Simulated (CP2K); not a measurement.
# r2SCAN/6-31G(d) (spherical functions) run of C4H8 (1-butene)

What is the energy change on altering one bond length of C4H8 (1-butene) at r2SCAN/6-31G* (spherical functions)? 

The calculation is run with CP2K 2026.2.

## 1. The system as given

C4H8: 12 atoms, total charge 0, spin state singlet. SMILES: `C=CCC`. Geometry: relaxed at PBE0-D4/def2-TZVP. This is one conformer, not always the lowest.

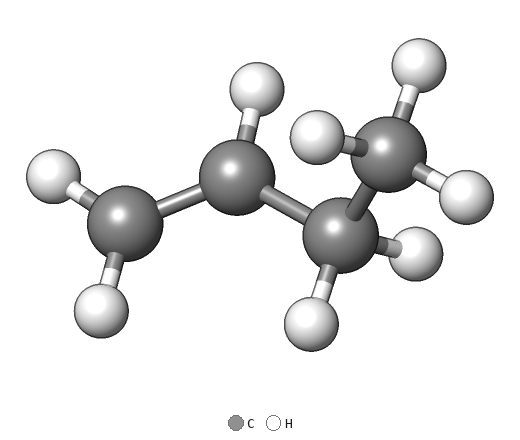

The structure, seen from a chosen angle (carbon grey, hydrogen white).

## 2. A single-point energy at r2SCAN/6-31G(d) (spherical functions)

Contents of calc.inp:

```
&GLOBAL
  PROJECT_NAME calc
  RUN_TYPE ENERGY
  PRINT_LEVEL MEDIUM
&END GLOBAL

&FORCE_EVAL
  METHOD QS
  &DFT
    BASIS_SET_FILE_NAME ./6_31gs.basis
    POTENTIAL_FILE_NAME POTENTIAL
    # Quickstep
    &QS
      METHOD GAPW
      EPS_DEFAULT 1.0E-10
    &END QS
    # plane-wave cutoff in Ry
    &MGRID
      CUTOFF 280
      REL_CUTOFF 50
      NGRIDS 4
    &END MGRID
    &POISSON
      PERIODIC NONE
      POISSON_SOLVER MULTIPOLE
    &END POISSON
    &SCF
      SCF_GUESS ATOMIC
      EPS_SCF 1.0E-06
      MAX_SCF 40
      &OT
        MINIMIZER DIIS
        PRECONDITIONER FULL_ALL
      &END OT
      &OUTER_SCF
        EPS_SCF 1.0E-06
        MAX_SCF 10
      &END OUTER_SCF
    &END SCF
    &XC
      &XC_FUNCTIONAL
        &MGGA_X_R2SCAN
        &END MGGA_X_R2SCAN
        &MGGA_C_R2SCAN
        &END MGGA_C_R2SCAN
      &END XC_FUNCTIONAL
    &END XC
    &PRINT
      &MOMENTS
        PERIODIC F
        REFERENCE COM
        MAX_MOMENT 1
      &END MOMENTS
      &MO_CUBES
        NLUMO 1
        NHOMO -1
        WRITE_CUBE F
      &END MO_CUBES
      &LOWDIN ON
      &END LOWDIN
      &HIRSHFELD OFF
      &END HIRSHFELD
    &END PRINT
  &END DFT
  &SUBSYS
    &CELL
      ABC 9.8 12.3 9.7
      PERIODIC NONE
    &END CELL
    &COORD
      C      4.853350     7.919200     5.624850
      C      5.283850     6.903900     4.889750
      C      4.510150     5.661700     4.598550
      C      5.214350     4.406000     5.100250
      H      3.863250     7.913400     6.071150
      H      5.469050     8.792500     5.806350
      H      6.286150     6.949300     4.464350
      H      3.513850     5.739400     5.044450
      H      4.363150     5.577300     3.514650
      H      6.209350     4.309600     4.657550
      H      5.336350     4.435200     6.185350
      H      4.647850     3.507500     4.845250
    &END COORD
    &KIND C
      BASIS_SET 6-31Gs
      POTENTIAL ALL
      LEBEDEV_GRID 194
      RADIAL_GRID 100
    &END KIND
    &KIND H
      BASIS_SET 6-31Gs
      POTENTIAL ALL
      LEBEDEV_GRID 194
      RADIAL_GRID 100
    &END KIND
  &END SUBSYS
&END FORCE_EVAL
```

On the command line:

```bash
$ OMP_NUM_THREADS=1 cp2k.psmp -i calc.inp > calc.out 2>&1
```

Output:

```text
CP2K| version string:                                       CP2K version 2026.2
[...]
 GLOBAL| Method name                                                        CP2K
[...]
 GLOBAL| Run type                                                         ENERGY
[...]
 DFT| Spin restricted Kohn-Sham (RKS) calculation                            RKS
 DFT| Multiplicity                                                             1
[...]
 DFT| Charge                                                                   0
[...]
 FUNCTIONAL| MGGA_X_R2SCAN:
[...]
 FUNCTIONAL| MGGA_C_R2SCAN:
[...]
 QS| Method:                                                                GAPW
[...]
 QS| Density cutoff [a.u.]:                                                140.0
[...]
 QS| Relative density cutoff [a.u.]:                                        25.0
[...]
                             - Atoms:                                         12
[...]
                             - Spherical basis functions:                     72
[...]
 Number of electrons:                                                         32
[...]
     1 OT DIIS     0.15E+00    1.4     0.26759064      -148.7552854959 -1.49E+02
[...]
    23 OT DIIS     0.15E+00    1.5     0.00000066      -157.1001119603 -4.80E-10
  *** SCF run converged in    23 steps ***
[...]
  Overlap energy of the core charge distribution:               0.00001257617650
  Self energy of the core charge distribution:               -127.73477814715999
  Core Hamiltonian energy:                                    -25.18910521444613
  Hartree energy:                                              51.86991299570976
  Exchange-correlation energy:                                -10.35524708285458
[...]
                     Mulliken Population Analysis
 #  Atom  Element  Kind  Atomic population                           Net charge
       1     C        1          6.398849                             -0.398849
       2     C        1          6.064110                             -0.064110
       3     C        1          6.360604                             -0.360604
       4     C        1          6.522101                             -0.522101
       5     H        2          0.839642                              0.160358
       6     H        2          0.834476                              0.165524
       7     H        2          0.849179                              0.150821
       8     H        2          0.831468                              0.168532
       9     H        2          0.825698                              0.174302
      10     H        2          0.828281                              0.171719
      11     H        2          0.819676                              0.180324
      12     H        2          0.825917                              0.174083
[...]
  Dipole moment [Debye]
    X=  0.1022452E-01 Y= -0.3405971E+00 Z= -0.1588130E+00  Total=      0.3759422
[...]
 HOMO - LUMO gap [eV] :    6.232252
 ENERGY| Total FORCE_EVAL ( QS ) energy [hartree]           -157.100111960262609
[...]
```

It took 37 s on 1 thread of Arm Neoverse V1, shared host; peak memory 0.64 GiB.

## 3. The distorted shape

Contents of job.inp:

```
&GLOBAL
   PROJECT job
   RUN_TYPE ENERGY
   PRINT_LEVEL MEDIUM
&END

&FORCE_EVAL
   METHOD QS
   &DFT
      BASIS_SET_FILE_NAME ./6_31gs.basis
      POTENTIAL_FILE_NAME POTENTIAL
      &QS
         METHOD GAPW
         EPS_DEFAULT 1.0E-10
      &END
      &MGRID
         CUTOFF 280
         REL_CUTOFF 50
         NGRIDS 4
      &END
      # isolated system
      &POISSON
         PERIODIC NONE
         POISSON_SOLVER MULTIPOLE
      &END
      &SCF
         SCF_GUESS ATOMIC
         EPS_SCF 1.0E-06
         MAX_SCF 30
         &OT
            MINIMIZER DIIS
            PRECONDITIONER FULL_SINGLE_INVERSE
         &END
         &OUTER_SCF
            EPS_SCF 1.0E-06
            MAX_SCF 10
         &END
      &END
      # exchange and correlation
      &XC
         &XC_FUNCTIONAL
            &MGGA_X_R2SCAN
            &END
            &MGGA_C_R2SCAN
            &END
         &END
      &END
      # extra output
      &PRINT
         &MOMENTS
            PERIODIC F
            REFERENCE COM
            MAX_MOMENT 1
         &END
         &MO_CUBES
            NLUMO 3
            NHOMO -1
            WRITE_CUBE F
         &END
         &LOWDIN ON
         &END
         &HIRSHFELD OFF
         &END
      &END
   &END
   # structure
   &SUBSYS
      &CELL
         ABC 10.1 12.3 9.7
         PERIODIC NONE
      &END
      &COORD
         SCALED T
         C    0.51017856   0.64383740   0.57988144
         C    0.55280233   0.56129268   0.50409794
         C    0.47619837   0.46030081   0.47407732
         C    0.54592114   0.35821138   0.52579897
         H    0.41214886   0.64336585   0.62589175
         H    0.57113896   0.71483740   0.59859278
         H    0.65203995   0.56498374   0.46024227
         H    0.34796005   0.46851309   0.53383794
         H    0.46164391   0.45343902   0.36233505
         H    0.64443599   0.35037398   0.48015979
         H    0.55800035   0.36058537   0.63766495
         H    0.48983203   0.28516260   0.49951031
      &END
      &KIND C
         BASIS_SET 6-31Gs
         POTENTIAL ALL
         LEBEDEV_GRID 194
         RADIAL_GRID 100
      &END
      &KIND H
         BASIS_SET 6-31Gs
         POTENTIAL ALL
         LEBEDEV_GRID 194
         RADIAL_GRID 100
      &END
   &END
&END
```

On the command line:

```bash
$ OMP_NUM_THREADS=1 cp2k.psmp -i job.inp > job.out 2>&1
```

Output:

```text
CP2K| version string:                                       CP2K version 2026.2
[...]
 GLOBAL| Method name                                                        CP2K
[...]
 GLOBAL| Run type                                                         ENERGY
[...]
 DFT| Spin restricted Kohn-Sham (RKS) calculation                            RKS
 DFT| Multiplicity                                                             1
[...]
 DFT| Charge                                                                   0
[...]
 FUNCTIONAL| MGGA_X_R2SCAN:
[...]
 FUNCTIONAL| MGGA_C_R2SCAN:
[...]
 QS| Method:                                                                GAPW
[...]
 QS| Density cutoff [a.u.]:                                                140.0
[...]
 QS| Relative density cutoff [a.u.]:                                        25.0
[...]
                             - Atoms:                                         12
[...]
                             - Spherical basis functions:                     72
[...]
 Number of electrons:                                                         32
[...]
     1 OT DIIS     0.80E-01    1.5     0.45841402      -148.4921051708 -1.48E+02
[...]
     7 OT DIIS     0.80E-01    1.6     0.00000093      -157.0654743721 -5.83E-11
  *** SCF run converged in     7 steps ***
[...]
  Overlap energy of the core charge distribution:               0.00001179093045
  Self energy of the core charge distribution:               -127.73477814715999
  Core Hamiltonian energy:                                    -25.42707186475529
  Hartree energy:                                              52.07525465037320
  Exchange-correlation energy:                                -10.26494388392801
[...]
                     Mulliken Population Analysis
 #  Atom  Element  Kind  Atomic population                           Net charge
       1     C        1          6.390611                             -0.390611
       2     C        1          6.059127                             -0.059127
       3     C        1          6.310541                             -0.310541
       4     C        1          6.515009                             -0.515009
       5     H        2          0.834511                              0.165489
       6     H        2          0.835510                              0.164490
       7     H        2          0.842662                              0.157338
       8     H        2          0.930451                              0.069549
       9     H        2          0.819613                              0.180387
      10     H        2          0.826550                              0.173450
      11     H        2          0.814609                              0.185391
      12     H        2          0.820808                              0.179192
[...]
  Dipole moment [Debye]
    X=  0.3983770E+00 Y= -0.3455758E+00 Z= -0.2432838E+00  Total=      0.5807873
[...]
 HOMO - LUMO gap [eV] :    6.225198
 ENERGY| Total FORCE_EVAL ( QS ) energy [hartree]           -157.065474372059469
[...]
```

It took 1.8 min on 1 thread of Arm Neoverse V1, shared host; peak memory 0.68 GiB.

## 4. What came out

Level: r2SCAN/6-31G* (spherical functions).

```
                                                         quantity          value
                                        first shape: total energy  -157.10011 Eh
                                       first shape: dipole moment         0.38 D
                                         first shape: HOMO energy       -6.16 eV
                                         first shape: LUMO energy        0.07 eV
                                       first shape: HOMO–LUMO gap        6.23 eV
                                    distorted shape: total energy  -157.06547 Eh
                                   distorted shape: dipole moment         0.58 D
                                     distorted shape: HOMO energy       -6.21 eV
                                     distorted shape: LUMO energy        0.01 eV
                                   distorted shape: HOMO–LUMO gap        6.23 eV
energy change with the C3–H8 bond stretched from 1.094 to 1.423 Å       0.943 eV
```

What this shows: With the C3–H8 bond stretched from 1.094 to 1.423 Å the energy rises by 0.94 eV (21.7 kcal/mol). The first shape isn't relaxed at this level, so the change isn't measured from a minimum.
